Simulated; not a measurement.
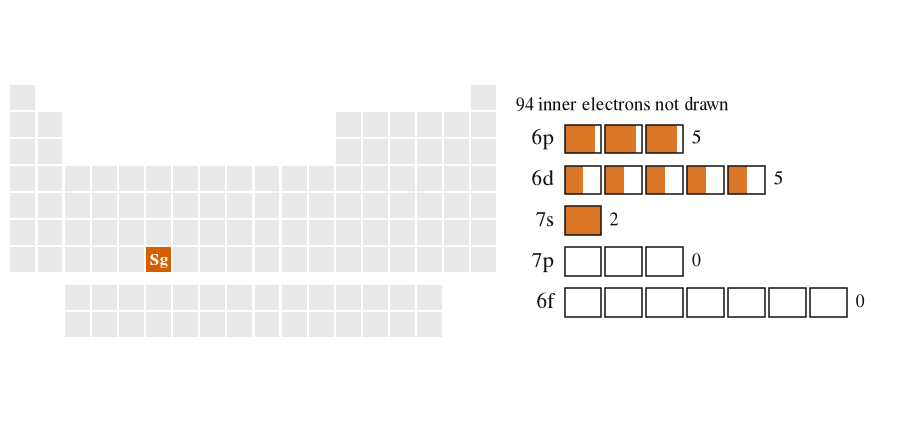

**Figure 1.** Left, the place of seaborgium in the periodic table; right, the outer shells as the input fills them: a box for each of the 2l + 1 orbitals, shaded by the share of the shell that is filled, with the electron count at the right.

Run report: Sg, atomic calculation

The neutral seaborgium atom in the configuration [Xe] 4f14 5d10 5f14 6s2 6p5 6d5 7s2 (high spin). Computed at this level: scalar-relativistic Kohn-Sham, RPBE, spin-polarised, spherical densities, finite nucleus (the in-house radial solver).

### Results in brief

| quantity | value |
| --- | --- |
| outcome | converged |
| total energy | −40454.2788 hartree |
| kinetic energy | 51251.3396 hartree |
| electron–nucleus energy | −105757.5563 hartree |
| Hartree energy | 14667.2489 hartree |
| exchange–correlation energy | −615.310989 hartree |
| radius at density 0.001 e/bohr³ | 4.73 bohr |
| SCF iterations | 15 |
| hardware | 1 CPU thread, shared host |

### The input
```
Z 106
configuration [Hg] 5f14 6p5 6d5 7s2 7p0 6f0
relativity scalar-relativistic
functional rpbe,pbe
spin polarised
nucleus finite rms 5.9666 fm
c 137.035999084
```

Energies in input and log are in hartree, lengths in bohr (the nuclear radius in fm).

### Log
```
1s      1   1.0000       -6089.64571778
2s      1   1.0000       -1207.15587787
2p      1   3.0000        -940.92786614
3s      1   1.0000        -318.27664355
3p      1   3.0000        -246.58470092
3d      1   5.0000        -197.77674731
4s      1   1.0000         -87.85311325
4p      1   3.0000         -64.59019866
4d      1   5.0000         -45.98742672
4f      1   7.0000         -27.92565104
5s      1   1.0000         -21.34929279
5p      1   3.0000         -13.75313095
5d      1   5.0000          -7.18435190
5f      1   7.0000          -1.17630129
6s      1   1.0000          -3.41580554
6p      1   3.0000          -1.57216828
6d      1   5.0000          -0.19753940
7s      1   1.0000          -0.28699666
7p      1   0.0000          -0.05210030
6f      1   0.0000           0.00026689
1s      2   1.0000       -6089.64351204
2s      2   1.0000       -1207.15072928
2p      2   3.0000        -940.92250163
3s      2   1.0000        -318.27438437
3p      2   3.0000        -246.58236050
3d      2   5.0000        -197.77303080
4s      2   1.0000         -87.84815076
4p      2   3.0000         -64.58546787
4d      2   5.0000         -45.98195653
4f      2   7.0000         -27.92052779
5s      2   1.0000         -21.33749636
5p      2   3.0000         -13.74354247
5d      2   5.0000          -7.17399062
5f      2   7.0000          -1.14531264
6s      2   1.0000          -3.35327002
6p      2   2.0000          -1.46528014
6d      2   0.0000          -0.07975068
7s      2   1.0000          -0.19882159
7p      2   0.0000          -0.02414575
6f      2   0.0000           0.00026660
Etot -40454.278846045825
Ekin 51251.33955116241
Encl -105757.55631180549
Eh 14667.24890335679
Exc -615.3109887595411
err 6.77901443858227e-09
it 15
```

### Orbitals

```csv
orbital,occupation,energy (eV),⟨r⟩ (bohr),outer maximum (bohr)
1s up,1,−165707.7,0.01087,0.00608
1s down,1,−165707.6,0.01087,0.00608
2s up,1,−32848.4,0.04558,0.0381
2s down,1,−32848.2,0.04558,0.0381
2p up,3,−25604.0,0.04466,0.0343
2p down,3,−25603.8,0.04466,0.0343
3s up,1,−8660.7,0.1183,0.109
3s down,1,−8660.7,0.1183,0.109
3p up,3,−6709.9,0.1263,0.116
3p down,3,−6709.8,0.1263,0.116
3d up,5,−5381.8,0.1159,0.0958
3d down,5,−5381.7,0.1159,0.0958
4s up,1,−2390.6,0.2530,0.242
4s down,1,−2390.5,0.2530,0.242
4p up,3,−1757.6,0.2796,0.267
4p down,3,−1757.5,0.2796,0.267
4d up,5,−1251.4,0.2886,0.269
4d down,5,−1251.2,0.2886,0.269
4f up,7,−759.896,0.2762,0.228
4f down,7,−759.756,0.2762,0.228
5s up,1,−580.944,0.5060,0.488
5s down,1,−580.623,0.5060,0.488
5p up,3,−374.242,0.5794,0.552
5p down,3,−373.981,0.5795,0.552
5d up,5,−195.496,0.6617,0.610
5d down,5,−195.214,0.6611,0.610
6s up,1,−92.949,1.081,0.999
6s down,1,−91.247,1.073,0.994
6p up,3,−42.781,1.367,1.22
6p down,2,−39.872,1.353,1.21
5f up,7,−32.009,0.8631,0.703
5f down,7,−31.166,0.8523,0.702
7s up,1,−7.810,2.872,2.46
7s down,1,−5.410,3.125,2.57
6d up,5,−5.375,2.202,1.70
6d down,0,−2.170,2.472,1.71
7p up,0,−1.418,4.880,3.74
```

### Slater integrals of the outer shells (hartree)

```tsv
integral	value
F0(6d,6d)	0.4133
F2(6d,6d)	0.2142
F4(6d,6d)	0.1409
F0(6d,7s)	0.3488
G2(6d,7s)	0.1336
F0(6d,5f)	0.5279
F2(6d,5f)	0.1481
F4(6d,5f)	0.0728
G1(6d,5f)	0.0598
G3(6d,5f)	0.0493
G5(6d,5f)	0.0385
F0(6d,6p)	0.4929
F2(6d,6p)	0.2277
G1(6d,6p)	0.2460
G3(6d,6p)	0.1537
F0(6d,7p)	0.2332
F2(6d,7p)	0.0763
G1(6d,7p)	0.0469
G3(6d,7p)	0.0333
F0(7s,7s)	0.3143
```

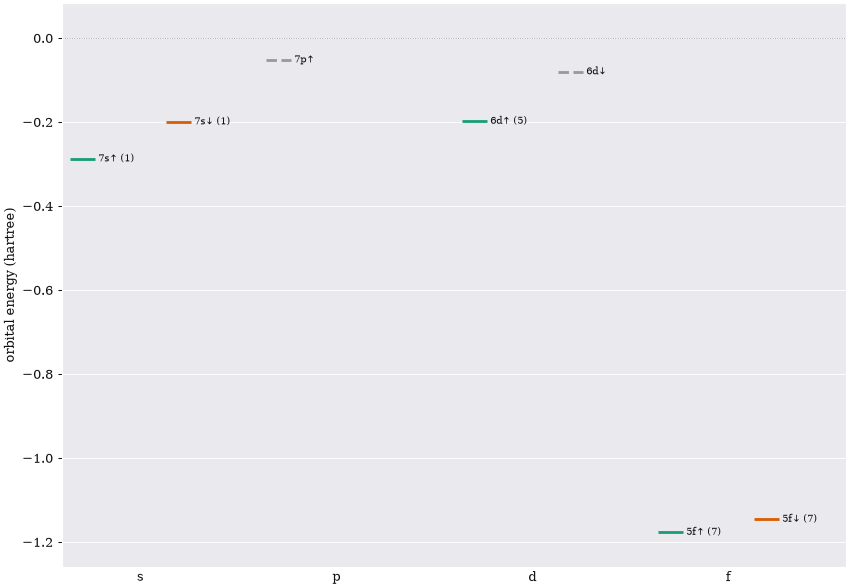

**Figure 2.** The outer levels are drawn by angular momentum (occupations in brackets, up spins at the left of each column and down spins at the right, empty levels dashed). The highest occupied level is 6d up at −0.198 hartree. From the top down the occupied levels run 6d up (−0.198 hartree), 7s down (−0.199 hartree), 7s up (−0.287 hartree), 5f down (−1.15 hartree), 5f up (−1.18 hartree). The lowest empty level drawn is 6d down at −0.0798 hartree. The largest exchange splitting (down less up) among the shells drawn in both spins is that of 6d, 0.118 hartree. The open 6p shell lies under a filled one.

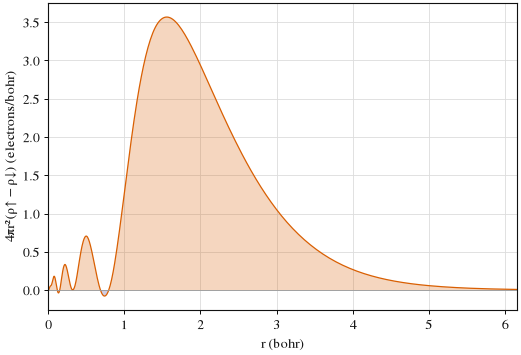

**Figure 3.** The radial spin density. The curve integrates to 6 unpaired electrons, held by 6p (+1) and 6d (+5). Its largest value, 3.57 electrons/bohr, lies near r = 1.6 bohr. Regions of the opposite sign hold 0.0070 electrons in all, from the polarisation of filled shells.

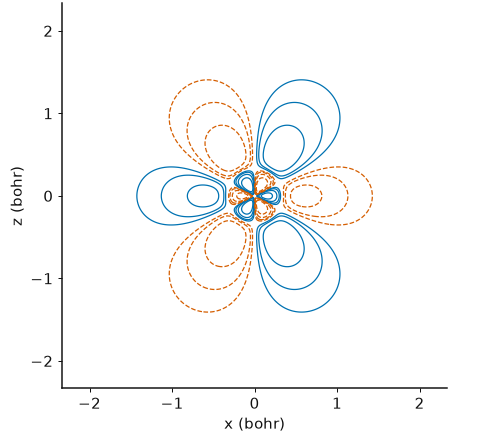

**Figure 4.** The 5f(xz²) orbital of up spin. The radial function comes from the spherical calculation and is multiplied by a real spherical harmonic; the overall sign is chosen so that the largest lobe of P(r) is positive; at the scalar-relativistic level it is the large component. In the xz plane through the nucleus, contours of ψ are drawn, solid for positive and dashed for negative values, each about twice the one before. It has the nodal plane yz and two cones about z and 1 radial node, at r = 0.332 bohr. The outermost maximum of P² lies at 0.703 bohr, ⟨r⟩ = 0.863 bohr, 90 % of the charge lies within 1.34 bohr, and the eigenvalue is −32.0 eV, with 7 electrons in the shell for this spin.

Time and hardware: the run behind this took 0.36 s (wall time) on one thread (processor not recorded).
